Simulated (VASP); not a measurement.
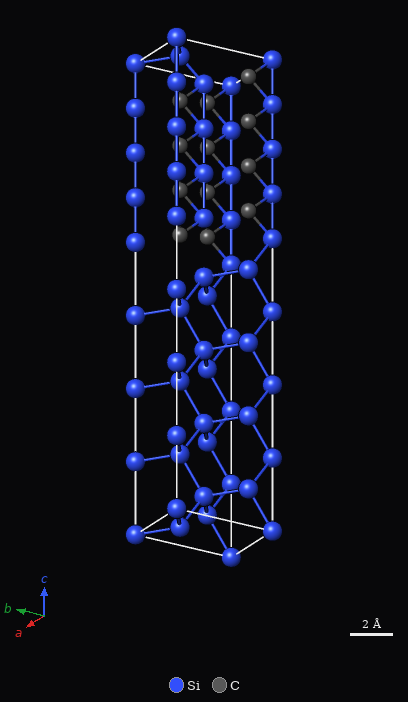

*The input geometry (ball-and-stick view of the cell of the calculation, seen at an oblique angle). An atom can appear more than once, as a periodic image.*

# Run report: Si$_{3}$C, geometry relaxation (part 1 of 9)

System: Si$_{3}$C (interface cell, 32 atoms in the cell).
Method: Kohn-Sham DFT of a periodic cell, PBE, VASP PAW PBE potentials, recommended (VASP 6.6.1).

The run did not end well.

INCAR:
```
SYSTEM = Si3C
PREC = Accurate
ENCUT = 600
EDIFF = 1E-6
ISMEAR = 0
SIGMA = 0.05
LREAL = .False.
LASPH = .True.
NELM = 60
ALGO = Normal
ISIF = 3
LWAVE = .False.
LCHARG = .False.
GGA = PE
IBRION = 2
NSW = 60
EDIFFG = -0.02
LATTICE_CONSTRAINTS = .FALSE. .FALSE. .TRUE.
KPAR = 8
```

KPOINTS:
```
regular mesh
0
Gamma
  6 4 1
  0 0 0
```

POSCAR:
```
Si3C
1.0
    3.8492788677      0.0000000000      0.0000000000
    0.0000000000      5.4437023800      0.0000000000
    0.0000000000      0.0000000000     24.8165492327
Si C
24 8
Direct
    0.0000000000      0.0000000000      0.0000000000
    0.5000000000      0.5000000000      0.0775546759
    0.0000000000      0.2500000000      0.0775546759
    0.5000000000      0.7500000000      0.0000000000
    0.0000000000      0.0000000000      0.1551093519
    0.5000000000      0.5000000000      0.2326640278
    0.0000000000      0.2500000000      0.2326640278
    0.5000000000      0.7500000000      0.1551093519
    0.0000000000      0.0000000000      0.3102187038
    0.5000000000      0.5000000000      0.3877733797
    0.0000000000      0.2500000000      0.3877733797
    0.5000000000      0.7500000000      0.3102187038
    0.0000000000      0.0000000000      0.4653280557
    0.5000000000      0.5000000000      0.5428827316
    0.0000000000      0.2500000000      0.5428827316
    0.5000000000      0.7500000000      0.4653280557
    0.0000000000      0.0000000000      0.6204374076
    0.5000000000      0.5000000000      0.6678827316
    0.0000000000      0.0000000000      0.7153280557
    0.5000000000      0.5000000000      0.7627733797
    0.0000000000      0.0000000000      0.8102187038
    0.5000000000      0.5000000000      0.8576640278
    0.0000000000      0.0000000000      0.9051093519
    0.5000000000      0.5000000000      0.9525546759
    0.0000000000      0.2500000000      0.6678827316
    0.5000000000      0.7500000000      0.6204374076
    0.0000000000      0.2500000000      0.7627733797
    0.5000000000      0.7500000000      0.7153280557
    0.0000000000      0.2500000000      0.8576640278
    0.5000000000      0.7500000000      0.8102187038
    0.0000000000      0.2500000000      0.9525546759
    0.5000000000      0.7500000000      0.9051093519
```

Launched with:
```bash
cat potpaw_PBE.64/Si/POTCAR potpaw_PBE.64/C/POTCAR > POTCAR
mpirun -np 8 vasp_std > vasp.out
```

OSZICAR:
```
N       E                     dE             d eps       ncg     rms          rms(c)
DAV:   1     0.453573550072E+03    0.45357E+03   -0.57305E+04  1944   0.151E+03
DAV:   2    -0.129829730789E+03   -0.58340E+03   -0.55605E+03  2351   0.221E+02
DAV:   3    -0.185801938280E+03   -0.55972E+02   -0.54059E+02  2504   0.611E+01
DAV:   4    -0.188211283202E+03   -0.24093E+01   -0.23607E+01  2368   0.141E+01
DAV:   5    -0.188292818196E+03   -0.81535E-01   -0.81281E-01  2480   0.265E+00    0.263E+01
DAV:   6    -0.178973245694E+03    0.93196E+01   -0.56456E+01  2835   0.287E+01    0.151E+01
DAV:   7    -0.194080380518E+03   -0.15107E+02   -0.10641E+02  3012   0.409E+01    0.176E+01
DAV:   8    -0.175054377233E+03    0.19026E+02   -0.74219E+01  3131   0.310E+01    0.739E+00
DAV:   9    -0.177399521271E+03   -0.23451E+01   -0.19977E+01  2736   0.151E+01    0.521E+00
DAV:  10    -0.175644429612E+03    0.17551E+01   -0.77118E+00  2624   0.137E+01    0.246E+00
DAV:  11    -0.175461995444E+03    0.18243E+00   -0.18689E+00  2504   0.475E+00    0.177E+00
DAV:  12    -0.175444263102E+03    0.17732E-01   -0.41063E-01  2360   0.202E+00    0.136E+00
DAV:  13    -0.175414826408E+03    0.29437E-01   -0.74568E-02  2440   0.918E-01    0.100E+00
DAV:  14    -0.175364239071E+03    0.50587E-01   -0.61315E-02  2720   0.156E+00    0.470E-01
DAV:  15    -0.175362773515E+03    0.14656E-02   -0.66816E-02  2368   0.751E-01    0.318E-01
DAV:  16    -0.175363019111E+03   -0.24560E-03   -0.67249E-03  2304   0.248E-01    0.323E-01
DAV:  17    -0.175362399568E+03    0.61954E-03   -0.33603E-04  2472   0.588E-02    0.286E-01
DAV:  18    -0.175357432821E+03    0.49667E-02   -0.94197E-03  2640   0.434E-01    0.137E-01
DAV:  19    -0.175356615785E+03    0.81704E-03   -0.41943E-03  2512   0.280E-01    0.210E-01
DAV:  20    -0.175356441082E+03    0.17470E-03   -0.18187E-03  2200   0.122E-01    0.134E-01
DAV:  21    -0.175356350794E+03    0.90288E-04   -0.12185E-04  2880   0.373E-02    0.123E-01
DAV:  22    -0.175356180802E+03    0.16999E-03   -0.37945E-04  2288   0.542E-02    0.645E-02
DAV:  23    -0.175356094808E+03    0.85993E-04   -0.10599E-04  2824   0.635E-02    0.470E-02
DAV:  24    -0.175356075076E+03    0.19732E-04   -0.18833E-04  2424   0.420E-02    0.257E-02
DAV:  25    -0.175356077699E+03   -0.26230E-05   -0.24717E-05  2232   0.143E-02    0.208E-02
DAV:  26    -0.175356076062E+03    0.16369E-05   -0.77658E-07  1496   0.406E-03    0.189E-02
DAV:  27    -0.175356072152E+03    0.39098E-05   -0.80924E-06  2360   0.158E-02    0.130E-02
DAV:  28    -0.175356072586E+03   -0.43357E-06   -0.64604E-06  2216   0.702E-03
   1 F= -.17535607E+03 E0= -.17535176E+03  d E =-.175356E+03
       N       E                     dE             d eps       ncg     rms          rms(c)
DAV:   1    -0.175681318197E+03   -0.32525E+00   -0.89220E+02  2064   0.959E+01    0.218E+01
DAV:   2    -0.182227557242E+03   -0.65462E+01   -0.87745E+01  2376   0.257E+01    0.124E+01
DAV:   3    -0.181806576086E+03    0.42098E+00   -0.71461E+00  2528   0.112E+01    0.101E+01
DAV:   4    -0.181483139532E+03    0.32344E+00   -0.69623E+00  2600   0.126E+01    0.877E+00
DAV:   5    -0.180338093031E+03    0.11450E+01   -0.35546E+00  2528   0.757E+00    0.326E+00
DAV:   6    -0.180344823004E+03   -0.67300E-02   -0.20210E+00  2496   0.564E+00    0.152E+00
DAV:   7    -0.180324984974E+03    0.19838E-01   -0.68005E-01  2464   0.309E+00    0.123E+00
DAV:   8    -0.180318934193E+03    0.60508E-02   -0.11596E-01  2358   0.121E+00    0.904E-01
DAV:   9    -0.180315348906E+03    0.35853E-02   -0.39851E-02  2408   0.615E-01    0.512E-01
DAV:  10    -0.180314220153E+03    0.11288E-02   -0.15305E-02  2440   0.420E-01    0.179E-01
DAV:  11    -0.180313912405E+03    0.30775E-03   -0.40935E-03  2552   0.217E-01    0.102E-01
DAV:  12    -0.180313849964E+03    0.62442E-04   -0.20731E-03  2344   0.131E-01    0.526E-02
DAV:  13    -0.180313841259E+03    0.87048E-05   -0.22969E-04  2456   0.474E-02    0.374E-02
DAV:  14    -0.180313849217E+03   -0.79583E-05   -0.74657E-05  2448   0.252E-02    0.118E-02
DAV:  15    -0.180313847133E+03    0.20840E-05   -0.17244E-05  2544   0.148E-02    0.740E-03
DAV:  16    -0.180313847694E+03   -0.56061E-06   -0.69210E-06  2176   0.714E-03
   2 F= -.18031385E+03 E0= -.18030754E+03  d E =-.495778E+01
       N       E                     dE             d eps       ncg     rms          rms(c)
DAV:   1    -0.181720663517E+03   -0.14068E+01   -0.23929E+02  1944   0.497E+01    0.990E+00
DAV:   2    -0.183176161444E+03   -0.14555E+01   -0.14724E+01  2520   0.138E+01    0.515E+00
DAV:   3    -0.184580449792E+03   -0.14043E+01   -0.90132E+00  2576   0.184E+01    0.608E+00
DAV:   4    -0.181919425805E+03    0.26610E+01   -0.34764E+00  3039   0.115E+01    0.226E+00
DAV:   5    -0.181933300894E+03   -0.13875E-01   -0.13162E+00  2400   0.379E+00    0.194E+00
DAV:   6    -0.181936471143E+03   -0.31702E-02   -0.26966E-01  2456   0.198E+00    0.132E+00
DAV:   7    -0.181930354271E+03    0.61169E-02   -0.11138E-01  2480   0.160E+00    0.719E-01
DAV:   8    -0.181922059745E+03    0.82945E-02   -0.41972E-02  2471   0.988E-01    0.313E-01
DAV:   9    -0.181920961717E+03    0.10980E-02   -0.20862E-02  2312   0.421E-01    0.241E-01
DAV:  10    -0.181920766003E+03    0.19571E-03   -0.30295E-03  2480   0.160E-01    0.195E-01
DAV:  11    -0.181920559398E+03    0.20661E-03   -0.34963E-04  2488   0.710E-02    0.138E-01
DAV:  12    -0.181920494611E+03    0.64788E-04   -0.70615E-04  2448   0.815E-02    0.541E-02
DAV:  13    -0.181920478174E+03    0.16436E-04   -0.22725E-04  2360   0.453E-02    0.346E-02
DAV:  14    -0.181920471908E+03    0.62667E-05   -0.22402E-05  2504   0.133E-02    0.280E-02
DAV:  15    -0.181920468686E+03    0.32211E-05   -0.46712E-06  2136   0.640E-03    0.191E-02
DAV:  16    -0.181920464150E+03    0.45369E-05   -0.13662E-05  2368   0.104E-02    0.619E-03
DAV:  17    -0.181920464062E+03    0.87126E-07   -0.23015E-06  1424   0.452E-03
   3 F= -.18192046E+03 E0= -.18191374E+03  d E =-.656439E+01
       N       E                     dE             d eps       ncg     rms          rms(c)
DAV:   1    -0.181919803630E+03    0.66052E-03   -0.10298E+00  1944   0.325E+00    0.427E-01
DAV:   2    -0.181925419339E+03   -0.56157E-02   -0.62598E-02  2480   0.851E-01    0.357E-01
DAV:   3    -0.181924490960E+03    0.92838E-03   -0.43023E-02  2560   0.864E-01    0.298E-01
DAV:   4    -0.181920296090E+03    0.41949E-02   -0.94637E-03  2592   0.456E-01    0.120E-01
DAV:   5    -0.181920244699E+03    0.51391E-04   -0.42442E-03  2208   0.193E-01    0.612E-02
DAV:   6    -0.181920222987E+03    0.21712E-04   -0.50689E-04  2360   0.932E-02    0.357E-02
DAV:   7    -0.181920208904E+03    0.14083E-04   -0.17303E-04  2352   0.564E-02    0.238E-02
DAV:   8    -0.181920199808E+03    0.90960E-05   -0.46967E-05  2368   0.284E-02    0.827E-03
DAV:   9    -0.181920198526E+03    0.12824E-05   -0.13594E-05  2456   0.125E-02    0.559E-03
DAV:  10    -0.181920198390E+03    0.13577E-06   -0.25559E-06  1480   0.515E-03
   4 F= -.18192020E+03 E0= -.18191329E+03  d E =-.656413E+01
       N       E                     dE             d eps       ncg     rms          rms(c)
DAV:   1    -0.182978244654E+03   -0.10580E+01   -0.63132E+01  1944   0.279E+01    0.251E+00
DAV:   2    -0.183188028953E+03   -0.20978E+00   -0.27058E+00  2504   0.509E+00    0.142E+00
DAV:   3    -0.183185766364E+03    0.22626E-02   -0.31578E-01  2480   0.225E+00    0.116E+00
DAV:   4    -0.183183093888E+03    0.26725E-02   -0.20790E-01  2568   0.200E+00    0.106E+00
DAV:   5    -0.183163757648E+03    0.19336E-01   -0.12632E-01  2560   0.165E+00    0.681E-01
DAV:   6    -0.183153881422E+03    0.98762E-02   -0.48959E-02  2463   0.988E-01    0.298E-01
DAV:   7    -0.183155163156E+03   -0.12817E-02   -0.23925E-02  2215   0.454E-01    0.165E-01
DAV:   8    -0.183154803408E+03    0.35975E-03   -0.33986E-03  2344   0.171E-01    0.104E-01
DAV:   9    -0.183154721603E+03    0.81805E-04   -0.10664E-03  2375   0.908E-02    0.420E-02
DAV:  10    -0.183154705220E+03    0.16383E-04   -0.23383E-04  2336   0.468E-02    0.152E-02
DAV:  11    -0.183154705607E+03   -0.38746E-06   -0.36990E-05  2423   0.175E-02    0.800E-03
DAV:  12    -0.183154705447E+03    0.16066E-06   -0.64252E-06  2296   0.857E-03
   5 F= -.18315471E+03 E0= -.18314754E+03  d E =-.123451E+01
       N       E                     dE             d eps       ncg     rms          rms(c)
DAV:   1    -0.183335847451E+03   -0.18114E+00   -0.47564E+01  1946   0.241E+01    0.199E+00
DAV:   2    -0.183513294160E+03   -0.17745E+00   -0.20115E+00  2472   0.434E+00    0.115E+00
DAV:   3    -0.183542113750E+03   -0.28820E-01   -0.46450E-01  2584   0.296E+00    0.117E+00
DAV:   4    -0.183490217556E+03    0.51896E-01   -0.22473E-01  2536   0.224E+00    0.754E-01
DAV:   5    -0.183481733931E+03    0.84836E-02   -0.64572E-02  2632   0.137E+00    0.550E-01
DAV:   6    -0.183475318389E+03    0.64155E-02   -0.43854E-02  2464   0.903E-01    0.242E-01
DAV:   7    -0.183475747950E+03   -0.42956E-03   -0.15638E-02  2320   0.418E-01    0.121E-01
DAV:   8    -0.183475643392E+03    0.10456E-03   -0.25072E-03  2304   0.165E-01    0.866E-02
DAV:   9    -0.183475591220E+03    0.52173E-04   -0.63849E-04  2400   0.755E-02    0.409E-02
DAV:  10    -0.183475588536E+03    0.26840E-05   -0.13731E-04  2456   0.358E-02    0.149E-02
DAV:  11    -0.183475586851E+03    0.16841E-05   -0.24709E-05  2480   0.177E-02    0.866E-03
DAV:  12    -0.183475586632E+03    0.21987E-06   -0.70063E-06  2288   0.870E-03
   6 F= -.18347559E+03 E0= -.18346744E+03  d E =-.155539E+01
       N       E                     dE             d eps       ncg     rms          rms(c)
DAV:   1    -0.184253653087E+03   -0.77807E+00   -0.10856E+02  1944   0.375E+01    0.305E+00
DAV:   2    -0.184585880714E+03   -0.33223E+00   -0.37640E+00  2544   0.570E+00    0.176E+00
DAV:   3    -0.184728149183E+03   -0.14227E+00   -0.16308E+00  2664   0.540E+00    0.186E+00
DAV:   4    -0.184485641059E+03    0.24251E+00   -0.29103E-01  2648   0.335E+00    0.781E-01
DAV:   5    -0.184488267816E+03   -0.26268E-02   -0.12086E-01  2512   0.136E+00    0.517E-01
DAV:   6    -0.184484801554E+03    0.34663E-02   -0.63538E-02  2512   0.126E+00    0.345E-01
DAV:   7    -0.184481150494E+03    0.36511E-02   -0.16174E-02  2520   0.578E-01    0.204E-01
DAV:   8    -0.184481214580E+03   -0.64086E-04   -0.52457E-03  2448   0.229E-01    0.113E-01
DAV:   9    -0.184481233820E+03   -0.19240E-04   -0.13744E-03  2792   0.143E-01    0.748E-02
DAV:  10    -0.184481202746E+03    0.31073E-04   -0.73279E-04  2472   0.959E-02    0.318E-02
DAV:  11    -0.184481192492E+03    0.10254E-04   -0.17488E-04  2440   0.430E-02    0.179E-02
DAV:  12    -0.184481190692E+03    0.18001E-05   -0.52591E-05  2528   0.208E-02    0.125E-02
DAV:  13    -0.184481188635E+03    0.20571E-05   -0.10489E-05  2528   0.114E-02    0.562E-03
DAV:  14    -0.184481188559E+03    0.75854E-07   -0.42011E-06  2136   0.651E-03
   7 F= -.18448119E+03 E0= -.18447274E+03  d E =-.100560E+01
       N       E                     dE             d eps       ncg     rms          rms(c)
DAV:   1    -0.184561916775E+03   -0.80728E-01   -0.15480E+02  1944   0.449E+01    0.397E+00
DAV:   2    -0.185029448323E+03   -0.46753E+00   -0.57137E+00  2456   0.697E+00    0.185E+00
DAV:   3    -0.185040540273E+03   -0.11092E-01   -0.83082E-01  2624   0.393E+00    0.149E+00
DAV:   4    -0.184939733831E+03    0.10081E+00   -0.38597E-01  2560   0.324E+00    0.928E-01
DAV:   5    -0.184929693313E+03    0.10041E-01   -0.16264E-01  2296   0.124E+00    0.391E-01
DAV:   6    -0.184930796549E+03   -0.11032E-02   -0.29563E-02  2480   0.605E-01    0.256E-01
DAV:   7    -0.184930871905E+03   -0.75356E-04   -0.64864E-03  2424   0.312E-01    0.155E-01
DAV:   8    -0.184930859311E+03    0.12594E-04   -0.16131E-03  2528   0.182E-01    0.902E-02
DAV:   9    -0.184930822454E+03    0.36858E-04   -0.85167E-04  2496   0.125E-01    0.333E-02
DAV:  10    -0.184930822039E+03    0.41440E-06   -0.23024E-04  2424   0.627E-02    0.211E-02
DAV:  11    -0.184930822972E+03   -0.93297E-06   -0.91510E-05  2440   0.296E-02    0.117E-02
DAV:  12    -0.184930821892E+03    0.10798E-05   -0.15643E-05  2664   0.142E-02    0.598E-03
DAV:  13    -0.184930822072E+03   -0.17957E-06   -0.51744E-06  1960   0.677E-03
   8 F= -.18493082E+03 E0= -.18492573E+03  d E =-.145524E+01
       N       E                     dE             d eps       ncg     rms          rms(c)
DAV:   1    -0.185281369135E+03   -0.35055E+00   -0.25861E+01  1947   0.182E+01    0.945E-01
DAV:   2    -0.185354068444E+03   -0.72699E-01   -0.81714E-01  2456   0.246E+00    0.608E-01
DAV:   3    -0.185348365012E+03    0.57034E-02   -0.30640E-02  2520   0.695E-01    0.398E-01
DAV:   4    -0.185350919042E+03   -0.25540E-02   -0.38550E-02  2656   0.848E-01    0.322E-01
DAV:   5    -0.185345249425E+03    0.56696E-02   -0.31697E-02  2672   0.765E-01    0.100E-01
DAV:   6    -0.185345577637E+03   -0.32821E-03   -0.79640E-03  2344   0.282E-01    0.100E-01
DAV:   7    -0.185345622772E+03   -0.45134E-04   -0.11328E-03  2296   0.986E-02    0.816E-02
DAV:   8    -0.185345542373E+03    0.80399E-04   -0.75206E-05  2472   0.344E-02    0.663E-02
DAV:   9    -0.185345480400E+03    0.61973E-04   -0.46746E-04  2352   0.683E-02    0.301E-02
DAV:  10    -0.185345473782E+03    0.66181E-05   -0.14886E-04  2416   0.462E-02    0.187E-02
DAV:  11    -0.185345474997E+03   -0.12146E-05   -0.21280E-05  2312   0.138E-02    0.182E-02
DAV:  12    -0.185345475083E+03   -0.86596E-07   -0.36272E-06  1872   0.546E-03
   9 F= -.18534548E+03 E0= -.18534232E+03  d E =-.414653E+00
       N       E                     dE             d eps       ncg     rms          rms(c)
DAV:   1    -0.185370484714E+03   -0.25010E-01   -0.12282E+02  1944   0.394E+01    0.363E+00
DAV:   2    -0.185759626529E+03   -0.38914E+00   -0.48382E+00  2448   0.655E+00    0.186E+00
DAV:   3    -0.185719954232E+03    0.39672E-01   -0.65589E-01  2496   0.345E+00    0.126E+00
DAV:   4    -0.185695179733E+03    0.24774E-01   -0.28415E-01  2576   0.273E+00    0.840E-01
DAV:   5    -0.185679525287E+03    0.15654E-01   -0.92162E-02  2560   0.186E+00    0.471E-01
DAV:   6    -0.185677523401E+03    0.20019E-02   -0.82425E-02  2488   0.136E+00    0.294E-01
DAV:   7    -0.185674564872E+03    0.29585E-02   -0.19380E-02  2384   0.556E-01    0.143E-01
DAV:   8    -0.185674058187E+03    0.50669E-03   -0.37094E-03  2512   0.260E-01    0.104E-01
DAV:   9    -0.185674064841E+03   -0.66536E-05   -0.21878E-03  2344   0.151E-01    0.624E-02
DAV:  10    -0.185674087608E+03   -0.22767E-04   -0.25203E-04  2416   0.503E-02    0.361E-02
DAV:  11    -0.185674076726E+03    0.10882E-04   -0.56434E-05  2616   0.386E-02    0.215E-02
DAV:  12    -0.185674078197E+03   -0.14716E-05   -0.37663E-05  2392   0.219E-02    0.113E-02
DAV:  13    -0.185674076300E+03    0.18978E-05   -0.59475E-06  2352   0.117E-02    0.597E-03
DAV:  14    -0.185674075692E+03    0.60715E-06   -0.44968E-06  2040   0.633E-03
  10 F= -.18567408E+03 E0= -.18566644E+03  d E =-.743254E+00
       N       E                     dE             d eps       ncg     rms          rms(c)
DAV:   1    -0.185668475950E+03    0.56003E-02   -0.14728E+01  1944   0.138E+01    0.863E-01
DAV:   2    -0.185714660323E+03   -0.46184E-01   -0.64112E-01  2504   0.240E+00    0.756E-01
DAV:   3    -0.185706114749E+03    0.85456E-02   -0.90958E-02  2480   0.120E+00    0.580E-01
DAV:   4    -0.185703518316E+03    0.25964E-02   -0.15231E-02  2440   0.522E-01    0.400E-01
DAV:   5    -0.185705755810E+03   -0.22375E-02   -0.33128E-02  2632   0.833E-01    0.272E-01
DAV:   6    -0.185700900931E+03    0.48549E-02   -0.17141E-02  2592   0.624E-01    0.603E-02
DAV:   7    -0.185701113671E+03   -0.21274E-03   -0.40123E-03  2496   0.205E-01    0.533E-02
DAV:   8    -0.185701121123E+03   -0.74524E-05   -0.67261E-04  2232   0.838E-02    0.558E-02
DAV:   9    -0.185701127608E+03   -0.64850E-05   -0.44302E-05  2392   0.246E-02    0.458E-02
DAV:  10    -0.185701087543E+03    0.40065E-04   -0.16280E-04  2600   0.458E-02    0.226E-02
DAV:  11    -0.185701090831E+03   -0.32884E-05   -0.83599E-05  2280   0.270E-02    0.313E-02
DAV:  12    -0.185701080769E+03    0.10062E-04   -0.23340E-05  2280   0.135E-02    0.182E-02
DAV:  13    -0.185701078170E+03    0.25988E-05   -0.93410E-06  2392   0.822E-03    0.876E-03
DAV:  14    -0.185701077541E+03    0.62919E-06   -0.88713E-07  1184   0.321E-03
  11 F= -.18570108E+03 E0= -.18569642E+03  d E =-.770255E+00
       N       E                     dE             d eps       ncg     rms          rms(c)
DAV:   1    -0.186216785417E+03   -0.51571E+00   -0.84666E+00  1952   0.104E+01    0.832E-01
DAV:   2    -0.186245784300E+03   -0.28999E-01   -0.37873E-01  2440   0.175E+00    0.596E-01
DAV:   3    -0.186241478993E+03    0.43053E-02   -0.29199E-02  2520   0.742E-01    0.434E-01
DAV:   4    -0.186242309606E+03   -0.83061E-03   -0.36681E-02  2528   0.830E-01    0.357E-01
DAV:   5    -0.186239110442E+03    0.31992E-02   -0.11303E-02  2568   0.625E-01    0.180E-01
DAV:   6    -0.186239138759E+03   -0.28317E-04   -0.79756E-03  2544   0.449E-01    0.125E-01
DAV:   7    -0.186238572112E+03    0.56665E-03   -0.27026E-03  2520   0.235E-01    0.434E-02
DAV:   8    -0.186238594453E+03   -0.22341E-04   -0.59903E-04  2440   0.720E-02    0.308E-02
```

Cost: the PBE cell relaxation behind this (32 atoms in its input) was stopped at its time limit after 2.5 h of wall time on 8 MPI ranks of Intel Xeon Platinum 8488C (Sapphire Rapids). The host was shared with other jobs.
